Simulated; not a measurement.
**Molecular dynamics of C₂H₇ClOSi (part 1 of 3)**

- system: C₂H₇ClOSi
- method: RKS PBE0/def2-SVP

It belongs to a series of runs on one base structure; here: dynamics from the highest image of the converged band. Figures and captions count atoms from 1; the log counts them from 0 in places.

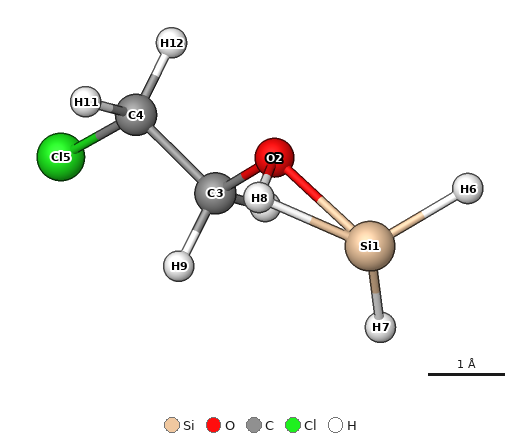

**Figure 1.** The starting structure (ball-and-stick view, seen at a tilt; atoms are numbered from 1 in the order of the input).

**Input**
```yaml
crystal:
  periodic: [false, false, false]
  atoms:
    - { symbol: Si, position_ang: [-1.291105, -0.706652, 1.934057] }
    - { symbol: O, position_ang: [-0.347633, 0.399615, 0.692932] }
    - { symbol: C, position_ang: [0.273928, -0.189644, -0.433305] }
    - { symbol: C, position_ang: [0.762156, 0.911, -1.350342] }
    - { symbol: Cl, position_ang: [1.564336, 0.202877, -2.775382] }
    - { symbol: H, position_ang: [-0.633329, -0.386909, 3.247749] }
    - { symbol: H, position_ang: [-0.745516, -2.067132, 1.585442] }
    - { symbol: H, position_ang: [-1.612279, 0.358905, 0.739671] }
    - { symbol: H, position_ang: [-0.424891, -0.851964, -0.977375] }
    - { symbol: H, position_ang: [1.120269, -0.811321, -0.092858] }
    - { symbol: H, position_ang: [-0.074646, 1.52996, -1.702617] }
    - { symbol: H, position_ang: [1.485613, 1.556065, -0.833973] }
basis:
  gaussian: { orbitals: def2-SVP }
hamiltonian:
  xc: pbe0
md:
  timestep: 0.5
  n_steps: 200
  ensemble: nve
  temperature: 100.0
  initial_velocities: maxwell_boltzmann
  seed: 11102
```

Command:
```bash
dft run input.yaml --threads 2 --pin off --max-ram 3072MiB --backend cpu --events-out ev --progress --plain --runs-dir out
```

**Output**
```
Engine: dft, aarch64-unknown-linux-gnu
Functional definition: PBE0
  parameter a = 0.25
  parameter kappa = 0.804
  parameter beta = 0.06672455060314922
  exchange = (1 - a)*pbe_x(kappa = kappa, mu = beta*pi^2/3) + a*exact_x
  correlation = pbe_c(beta = beta)
1203 factors; integrals over basis functions are off by at most 4.0e-4 eV
mean field evaluation 1: about -24606.9653 eV, gradient 4.2e1 eV
mean field evaluation 2: about -24597.1489 eV, gradient 8.0e1 eV
mean field evaluation 4: about -24610.8826 eV, gradient 4.9e0 eV
mean field evaluation 8: about -24610.9584 eV, gradient 5.5e-2 eV
mean field evaluation 16: about -24610.9584 eV, gradient 2.1e-5 eV
mean field -24610.95839502 eV, -904.4360391102 hartree, gradient 2.1e-5 eV, S^2 0.000000; 0 other end points of the search recorded, 0 dependent functions left out
the calculation of the forces begins
reference -24610.95842358 eV, -904.4360401599 hartree; 29, 29 occupied and 84, 84 virtual orbitals, 1203 factors
md step     0: t =     0.00 fs  T =   100.0 K  F+E_penalty+E_count = -24610.95839502 eV  E_kin = 0.129260 eV  conserved = -24610.82913502 eV  (27 SCF iters)
these checks for a lower state are left out or cut short: starts, cluster_reference, orbital_swaps, neighbouring_geometries, increment
1203 factors; integrals over basis functions are off by at most 4.1e-4 eV
mean field -24610.95568758 eV, -904.4359396137 hartree, gradient 1.2e-5 eV, S^2 0.000000; 0 other end points of the search recorded, 0 dependent functions left out
the calculation of the forces begins
reference -24610.95571616 eV, -904.4359406640 hartree; 29, 29 occupied and 84, 84 virtual orbitals, 1203 factors
md step     1: t =     0.50 fs  T =    97.9 K  F+E_penalty+E_count = -24610.95568758 eV  E_kin = 0.126592 eV  conserved = -24610.82909528 eV  (25 SCF iters)
[... from here on the SCF iterations and repeated set-up lines of each step are left out, up to the last step ...]
md step     2: t =     1.00 fs  T =    92.2 K  F+E_penalty+E_count = -24610.94818026 eV  E_kin = 0.119193 eV  conserved = -24610.82898716 eV  (25 SCF iters)
md step     3: t =     1.50 fs  T =    84.1 K  F+E_penalty+E_count = -24610.93757162 eV  E_kin = 0.108729 eV  conserved = -24610.82884310 eV  (25 SCF iters)
md step     4: t =     2.00 fs  T =    75.4 K  F+E_penalty+E_count = -24610.92611438 eV  E_kin = 0.097404 eV  conserved = -24610.82870991 eV  (24 SCF iters)
md step     5: t =     2.50 fs  T =    67.5 K  F+E_penalty+E_count = -24610.91589594 eV  E_kin = 0.087267 eV  conserved = -24610.82862849 eV  (25 SCF iters)
md step     6: t =     3.00 fs  T =    61.6 K  F+E_penalty+E_count = -24610.90819317 eV  E_kin = 0.079573 eV  conserved = -24610.82862034 eV  (24 SCF iters)
md step     7: t =     3.50 fs  T =    57.6 K  F+E_penalty+E_count = -24610.90314469 eV  E_kin = 0.074467 eV  conserved = -24610.82867763 eV  (24 SCF iters)
md step     8: t =     4.00 fs  T =    55.0 K  F+E_penalty+E_count = -24610.89986885 eV  E_kin = 0.071100 eV  conserved = -24610.82876882 eV  (25 SCF iters)
md step     9: t =     4.50 fs  T =    52.7 K  F+E_penalty+E_count = -24610.89694867 eV  E_kin = 0.068095 eV  conserved = -24610.82885337 eV  (25 SCF iters)
md step    10: t =     5.00 fs  T =    49.6 K  F+E_penalty+E_count = -24610.89306281 eV  E_kin = 0.064166 eV  conserved = -24610.82889730 eV  (25 SCF iters)
md step    11: t =     5.50 fs  T =    45.4 K  F+E_penalty+E_count = -24610.88751780 eV  E_kin = 0.058634 eV  conserved = -24610.82888423 eV  (25 SCF iters)
md step    12: t =     6.00 fs  T =    40.0 K  F+E_penalty+E_count = -24610.88051189 eV  E_kin = 0.051694 eV  conserved = -24610.82881817 eV  (25 SCF iters)
md step    13: t =     6.50 fs  T =    34.3 K  F+E_penalty+E_count = -24610.87307642 eV  E_kin = 0.044356 eV  conserved = -24610.82872068 eV  (25 SCF iters)
md step    14: t =     7.00 fs  T =    29.5 K  F+E_penalty+E_count = -24610.86673763 eV  E_kin = 0.038114 eV  conserved = -24610.82862319 eV  (25 SCF iters)
md step    15: t =     7.50 fs  T =    26.7 K  F+E_penalty+E_count = -24610.86301755 eV  E_kin = 0.034459 eV  conserved = -24610.82855898 eV  (25 SCF iters)
md step    16: t =     8.00 fs  T =    26.6 K  F+E_penalty+E_count = -24610.86292669 eV  E_kin = 0.034379 eV  conserved = -24610.82854808 eV  (25 SCF iters)
md step    17: t =     8.50 fs  T =    29.4 K  F+E_penalty+E_count = -24610.86663410 eV  E_kin = 0.038040 eV  conserved = -24610.82859398 eV  (25 SCF iters)
md step    18: t =     9.00 fs  T =    34.6 K  F+E_penalty+E_count = -24610.87342206 eV  E_kin = 0.044743 eV  conserved = -24610.82867893 eV  (26 SCF iters)
md step    19: t =     9.50 fs  T =    41.2 K  F+E_penalty+E_count = -24610.88196302 eV  E_kin = 0.053192 eV  conserved = -24610.82877084 eV  (25 SCF iters)
md step    20: t =    10.00 fs  T =    48.0 K  F+E_penalty+E_count = -24610.89082520 eV  E_kin = 0.061992 eV  conserved = -24610.82883315 eV  (25 SCF iters)
md step    21: t =    10.50 fs  T =    54.3 K  F+E_penalty+E_count = -24610.89904297 eV  E_kin = 0.070205 eV  conserved = -24610.82883761 eV  (28 SCF iters)
md step    22: t =    11.00 fs  T =    60.2 K  F+E_penalty+E_count = -24610.90656109 eV  E_kin = 0.077788 eV  conserved = -24610.82877332 eV  (26 SCF iters)
md step    23: t =    11.50 fs  T =    66.3 K  F+E_penalty+E_count = -24610.91440215 eV  E_kin = 0.085750 eV  conserved = -24610.82865193 eV  (26 SCF iters)
md step    24: t =    12.00 fs  T =    74.3 K  F+E_penalty+E_count = -24610.92448197 eV  E_kin = 0.095976 eV  conserved = -24610.82850555 eV  (31 SCF iters)
md step    25: t =    12.50 fs  T =    85.7 K  F+E_penalty+E_count = -24610.93911110 eV  E_kin = 0.110734 eV  conserved = -24610.82837694 eV  (31 SCF iters)
md step    26: t =    13.00 fs  T =   102.1 K  F+E_penalty+E_count = -24610.96033803 eV  E_kin = 0.132033 eV  conserved = -24610.82830519 eV  (32 SCF iters)
md step    27: t =    13.50 fs  T =   124.6 K  F+E_penalty+E_count = -24610.98935601 eV  E_kin = 0.161041 eV  conserved = -24610.82831501 eV  (31 SCF iters)
md step    28: t =    14.00 fs  T =   153.0 K  F+E_penalty+E_count = -24611.02614621 eV  E_kin = 0.197731 eV  conserved = -24610.82841554 eV  (31 SCF iters)
md step    29: t =    14.50 fs  T =   186.3 K  F+E_penalty+E_count = -24611.06937405 eV  E_kin = 0.240762 eV  conserved = -24610.82861247 eV  (30 SCF iters)
md step    30: t =    15.00 fs  T =   222.4 K  F+E_penalty+E_count = -24611.11637642 eV  E_kin = 0.287454 eV  conserved = -24610.82892279 eV  (30 SCF iters)
md step    31: t =    15.50 fs  T =   258.1 K  F+E_penalty+E_count = -24611.16304628 eV  E_kin = 0.333678 eV  conserved = -24610.82936789 eV  (30 SCF iters)
md step    32: t =    16.00 fs  T =   289.2 K  F+E_penalty+E_count = -24611.20371343 eV  E_kin = 0.373790 eV  conserved = -24610.82992372 eV  (30 SCF iters)
md step    33: t =    16.50 fs  T =   310.5 K  F+E_penalty+E_count = -24611.23176996 eV  E_kin = 0.401355 eV  conserved = -24610.83041524 eV  (30 SCF iters)
md step    34: t =    17.00 fs  T =   318.7 K  F+E_penalty+E_count = -24611.24245264 eV  E_kin = 0.412010 eV  conserved = -24610.83044299 eV  (30 SCF iters)
md step    35: t =    17.50 fs  T =   316.3 K  F+E_penalty+E_count = -24611.23844489 eV  E_kin = 0.408854 eV  conserved = -24610.82959051 eV  (30 SCF iters)
md step    36: t =    18.00 fs  T =   314.7 K  F+E_penalty+E_count = -24611.23486924 eV  E_kin = 0.406808 eV  conserved = -24610.82806107 eV  (30 SCF iters)
md step    37: t =    18.50 fs  T =   331.1 K  F+E_penalty+E_count = -24611.25500528 eV  E_kin = 0.427933 eV  conserved = -24610.82707181 eV  (30 SCF iters)
md step    38: t =    19.00 fs  T =   375.2 K  F+E_penalty+E_count = -24611.31275975 eV  E_kin = 0.484922 eV  conserved = -24610.82783773 eV  (30 SCF iters)
md step    39: t =    19.50 fs  T =   438.3 K  F+E_penalty+E_count = -24611.39653280 eV  E_kin = 0.566544 eV  conserved = -24610.82998887 eV  (30 SCF iters)
md step    40: t =    20.00 fs  T =   497.4 K  F+E_penalty+E_count = -24611.47487587 eV  E_kin = 0.642963 eV  conserved = -24610.83191319 eV  (27 SCF iters)
md step    41: t =    20.50 fs  T =   531.2 K  F+E_penalty+E_count = -24611.51914385 eV  E_kin = 0.686623 eV  conserved = -24610.83252039 eV  (30 SCF iters)
md step    42: t =    21.00 fs  T =   532.1 K  F+E_penalty+E_count = -24611.51965399 eV  E_kin = 0.687757 eV  conserved = -24610.83189679 eV  (30 SCF iters)
md step    43: t =    21.50 fs  T =   506.5 K  F+E_penalty+E_count = -24611.48541099 eV  E_kin = 0.654734 eV  conserved = -24610.83067717 eV  (30 SCF iters)
md step    44: t =    22.00 fs  T =   468.6 K  F+E_penalty+E_count = -24611.43514654 eV  E_kin = 0.605728 eV  conserved = -24610.82941810 eV  (30 SCF iters)
md step    45: t =    22.50 fs  T =   433.5 K  F+E_penalty+E_count = -24611.38876156 eV  E_kin = 0.560332 eV  conserved = -24610.82842959 eV  (30 SCF iters)
md step    46: t =    23.00 fs  T =   413.4 K  F+E_penalty+E_count = -24611.36217991 eV  E_kin = 0.534331 eV  conserved = -24610.82784903 eV  (30 SCF iters)
md step    47: t =    23.50 fs  T =   415.5 K  F+E_penalty+E_count = -24611.36486565 eV  E_kin = 0.537128 eV  conserved = -24610.82773793 eV  (30 SCF iters)
md step    48: t =    24.00 fs  T =   441.4 K  F+E_penalty+E_count = -24611.39866988 eV  E_kin = 0.570541 eV  conserved = -24610.82812850 eV  (30 SCF iters)
md step    49: t =    24.50 fs  T =   486.1 K  F+E_penalty+E_count = -24611.45729772 eV  E_kin = 0.628274 eV  conserved = -24610.82902371 eV  (27 SCF iters)
md step    50: t =    25.00 fs  T =   538.5 K  F+E_penalty+E_count = -24611.52642771 eV  E_kin = 0.696086 eV  conserved = -24610.83034159 eV  (27 SCF iters)
md step    51: t =    25.50 fs  T =   583.0 K  F+E_penalty+E_count = -24611.58536843 eV  E_kin = 0.753581 eV  conserved = -24610.83178781 eV  (27 SCF iters)
md step    52: t =    26.00 fs  T =   603.0 K  F+E_penalty+E_count = -24611.61213246 eV  E_kin = 0.779432 eV  conserved = -24610.83270051 eV  (27 SCF iters)
md step    53: t =    26.50 fs  T =   589.2 K  F+E_penalty+E_count = -24611.59381595 eV  E_kin = 0.761661 eV  conserved = -24610.83215477 eV  (27 SCF iters)
md step    54: t =    27.00 fs  T =   549.3 K  F+E_penalty+E_count = -24611.53979197 eV  E_kin = 0.709985 eV  conserved = -24610.82980647 eV  (27 SCF iters)
md step    55: t =    27.50 fs  T =   509.0 K  F+E_penalty+E_count = -24611.48502783 eV  E_kin = 0.657945 eV  conserved = -24610.82708293 eV  (26 SCF iters)
md step    56: t =    28.00 fs  T =   496.7 K  F+E_penalty+E_count = -24611.46853083 eV  E_kin = 0.642053 eV  conserved = -24610.82647802 eV  (27 SCF iters)
md step    57: t =    28.50 fs  T =   518.6 K  F+E_penalty+E_count = -24611.49890874 eV  E_kin = 0.670362 eV  conserved = -24610.82854666 eV  (27 SCF iters)
md step    58: t =    29.00 fs  T =   553.7 K  F+E_penalty+E_count = -24611.54682301 eV  E_kin = 0.715666 eV  conserved = -24610.83115672 eV  (27 SCF iters)
md step    59: t =    29.50 fs  T =   573.7 K  F+E_penalty+E_count = -24611.57392534 eV  E_kin = 0.741605 eV  conserved = -24610.83232056 eV  (27 SCF iters)
md step    60: t =    30.00 fs  T =   564.6 K  F+E_penalty+E_count = -24611.56163626 eV  E_kin = 0.729751 eV  conserved = -24610.83188538 eV  (28 SCF iters)
md step    61: t =    30.50 fs  T =   529.6 K  F+E_penalty+E_count = -24611.51520261 eV  E_kin = 0.684519 eV  conserved = -24610.83068378 eV  (30 SCF iters)
md step    62: t =    31.00 fs  T =   482.0 K  F+E_penalty+E_count = -24611.45244729 eV  E_kin = 0.623001 eV  conserved = -24610.82944621 eV  (30 SCF iters)
md step    63: t =    31.50 fs  T =   436.5 K  F+E_penalty+E_count = -24611.39267241 eV  E_kin = 0.564164 eV  conserved = -24610.82850858 eV  (30 SCF iters)
md step    64: t =    32.00 fs  T =   404.6 K  F+E_penalty+E_count = -24611.35093425 eV  E_kin = 0.522974 eV  conserved = -24610.82796049 eV  (30 SCF iters)
md step    65: t =    32.50 fs  T =   393.3 K  F+E_penalty+E_count = -24611.33614227 eV  E_kin = 0.508321 eV  conserved = -24610.82782137 eV  (30 SCF iters)
md step    66: t =    33.00 fs  T =   404.1 K  F+E_penalty+E_count = -24611.35047139 eV  E_kin = 0.522340 eV  conserved = -24610.82813092 eV  (30 SCF iters)
md step    67: t =    33.50 fs  T =   433.1 K  F+E_penalty+E_count = -24611.38872325 eV  E_kin = 0.559777 eV  conserved = -24610.82894636 eV  (30 SCF iters)
md step    68: t =    34.00 fs  T =   469.9 K  F+E_penalty+E_count = -24611.43769614 eV  E_kin = 0.607450 eV  conserved = -24610.83024588 eV  (30 SCF iters)
md step    69: t =    34.50 fs  T =   499.3 K  F+E_penalty+E_count = -24611.47707969 eV  E_kin = 0.645350 eV  conserved = -24610.83172962 eV  (27 SCF iters)
md step    70: t =    35.00 fs  T =   504.5 K  F+E_penalty+E_count = -24611.48476631 eV  E_kin = 0.652148 eV  conserved = -24610.83261835 eV  (27 SCF iters)
md step    71: t =    35.50 fs  T =   477.4 K  F+E_penalty+E_count = -24611.44899652 eV  E_kin = 0.617146 eV  conserved = -24610.83185065 eV  (27 SCF iters)
md step    72: t =    36.00 fs  T =   428.6 K  F+E_penalty+E_count = -24611.38322037 eV  E_kin = 0.553999 eV  conserved = -24610.82922145 eV  (27 SCF iters)
md step    73: t =    36.50 fs  T =   387.0 K  F+E_penalty+E_count = -24611.32691392 eV  E_kin = 0.500270 eV  conserved = -24610.82664386 eV  (26 SCF iters)
md step    74: t =    37.00 fs  T =   379.4 K  F+E_penalty+E_count = -24611.31714765 eV  E_kin = 0.490415 eV  conserved = -24610.82673217 eV  (30 SCF iters)
md step    75: t =    37.50 fs  T =   404.9 K  F+E_penalty+E_count = -24611.35267628 eV  E_kin = 0.523335 eV  conserved = -24610.82934173 eV  (30 SCF iters)
md step    76: t =    38.00 fs  T =   436.4 K  F+E_penalty+E_count = -24611.39582195 eV  E_kin = 0.564028 eV  conserved = -24610.83179402 eV  (30 SCF iters)
md step    77: t =    38.50 fs  T =   446.4 K  F+E_penalty+E_count = -24611.40936645 eV  E_kin = 0.577003 eV  conserved = -24610.83236326 eV  (30 SCF iters)
md step    78: t =    39.00 fs  T =   426.4 K  F+E_penalty+E_count = -24611.38259884 eV  E_kin = 0.551218 eV  conserved = -24610.83138073 eV  (30 SCF iters)
md step    79: t =    39.50 fs  T =   385.9 K  F+E_penalty+E_count = -24611.32865796 eV  E_kin = 0.498762 eV  conserved = -24610.82989548 eV  (30 SCF iters)
md step    80: t =    40.00 fs  T =   341.2 K  F+E_penalty+E_count = -24611.26969279 eV  E_kin = 0.441059 eV  conserved = -24610.82863361 eV  (28 SCF iters)
md step    81: t =    40.50 fs  T =   307.6 K  F+E_penalty+E_count = -24611.22542729 eV  E_kin = 0.397563 eV  conserved = -24610.82786390 eV  (30 SCF iters)
md step    82: t =    41.00 fs  T =   294.5 K  F+E_penalty+E_count = -24611.20828760 eV  E_kin = 0.380677 eV  conserved = -24610.82761106 eV  (30 SCF iters)
md step    83: t =    41.50 fs  T =   305.3 K  F+E_penalty+E_count = -24611.22247669 eV  E_kin = 0.394637 eV  conserved = -24610.82783984 eV  (30 SCF iters)
md step    84: t =    42.00 fs  T =   337.1 K  F+E_penalty+E_count = -24611.26430396 eV  E_kin = 0.435772 eV  conserved = -24610.82853200 eV  (30 SCF iters)
md step    85: t =    42.50 fs  T =   381.3 K  F+E_penalty+E_count = -24611.32257295 eV  E_kin = 0.492913 eV  conserved = -24610.82965988 eV  (30 SCF iters)
md step    86: t =    43.00 fs  T =   424.2 K  F+E_penalty+E_count = -24611.37942648 eV  E_kin = 0.548373 eV  conserved = -24610.83105301 eV  (30 SCF iters)
md step    87: t =    43.50 fs  T =   449.8 K  F+E_penalty+E_count = -24611.41363668 eV  E_kin = 0.581450 eV  conserved = -24610.83218669 eV  (30 SCF iters)
md step    88: t =    44.00 fs  T =   446.4 K  F+E_penalty+E_count = -24611.40917299 eV  E_kin = 0.577043 eV  conserved = -24610.83213005 eV  (30 SCF iters)
md step    89: t =    44.50 fs  T =   416.7 K  F+E_penalty+E_count = -24611.36884765 eV  E_kin = 0.538644 eV  conserved = -24610.83020389 eV  (30 SCF iters)
md step    90: t =    45.00 fs  T =   383.1 K  F+E_penalty+E_count = -24611.32252295 eV  E_kin = 0.495150 eV  conserved = -24610.82737256 eV  (30 SCF iters)
md step    91: t =    45.50 fs  T =   375.3 K  F+E_penalty+E_count = -24611.31139089 eV  E_kin = 0.485121 eV  conserved = -24610.82626989 eV  (30 SCF iters)
md step    92: t =    46.00 fs  T =   404.5 K  F+E_penalty+E_count = -24611.35105632 eV  E_kin = 0.522874 eV  conserved = -24610.82818204 eV  (30 SCF iters)
md step    93: t =    46.50 fs  T =   451.1 K  F+E_penalty+E_count = -24611.41431518 eV  E_kin = 0.583137 eV  conserved = -24610.83117804 eV  (30 SCF iters)
md step    94: t =    47.00 fs  T =   483.2 K  F+E_penalty+E_count = -24611.45736196 eV  E_kin = 0.624591 eV  conserved = -24610.83277105 eV  (30 SCF iters)
md step    95: t =    47.50 fs  T =   481.8 K  F+E_penalty+E_count = -24611.45523022 eV  E_kin = 0.622788 eV  conserved = -24610.83244172 eV  (30 SCF iters)
md step    96: t =    48.00 fs  T =   448.9 K  F+E_penalty+E_count = -24611.41127859 eV  E_kin = 0.580214 eV  conserved = -24610.83106440 eV  (30 SCF iters)
md step    97: t =    48.50 fs  T =   399.3 K  F+E_penalty+E_count = -24611.34575262 eV  E_kin = 0.516198 eV  conserved = -24610.82955417 eV  (30 SCF iters)
md step    98: t =    49.00 fs  T =   351.0 K  F+E_penalty+E_count = -24611.28206016 eV  E_kin = 0.453672 eV  conserved = -24610.82838767 eV  (30 SCF iters)
md step    99: t =    49.50 fs  T =   318.1 K  F+E_penalty+E_count = -24611.23886711 eV  E_kin = 0.411155 eV  conserved = -24610.82771199 eV  (28 SCF iters)
md step   100: t =    50.00 fs  T =   309.2 K  F+E_penalty+E_count = -24611.22722801 eV  E_kin = 0.399690 eV  conserved = -24610.82753815 eV  (30 SCF iters)
md step   101: t =    50.50 fs  T =   326.6 K  F+E_penalty+E_count = -24611.25005694 eV  E_kin = 0.422203 eV  conserved = -24610.82785413 eV  (30 SCF iters)
md step   102: t =    51.00 fs  T =   366.4 K  F+E_penalty+E_count = -24611.30221913 eV  E_kin = 0.473565 eV  conserved = -24610.82865394 eV  (30 SCF iters)
md step   103: t =    51.50 fs  T =   418.5 K  F+E_penalty+E_count = -24611.37079154 eV  E_kin = 0.540902 eV  conserved = -24610.82988954 eV  (30 SCF iters)
md step   104: t =    52.00 fs  T =   467.9 K  F+E_penalty+E_count = -24611.43621181 eV  E_kin = 0.604868 eV  conserved = -24610.83134372 eV  (30 SCF iters)
md step   105: t =    52.50 fs  T =   498.0 K  F+E_penalty+E_count = -24611.47621857 eV  E_kin = 0.643768 eV  conserved = -24610.83245020 eV  (30 SCF iters)
```

The PBE0/def2-SVP dynamics run behind this (12 atoms in its input) took 11 min on 2 threads of Arm Neoverse V1, with a peak memory of 0.26 GiB. The host was shared, and the program was a development build.
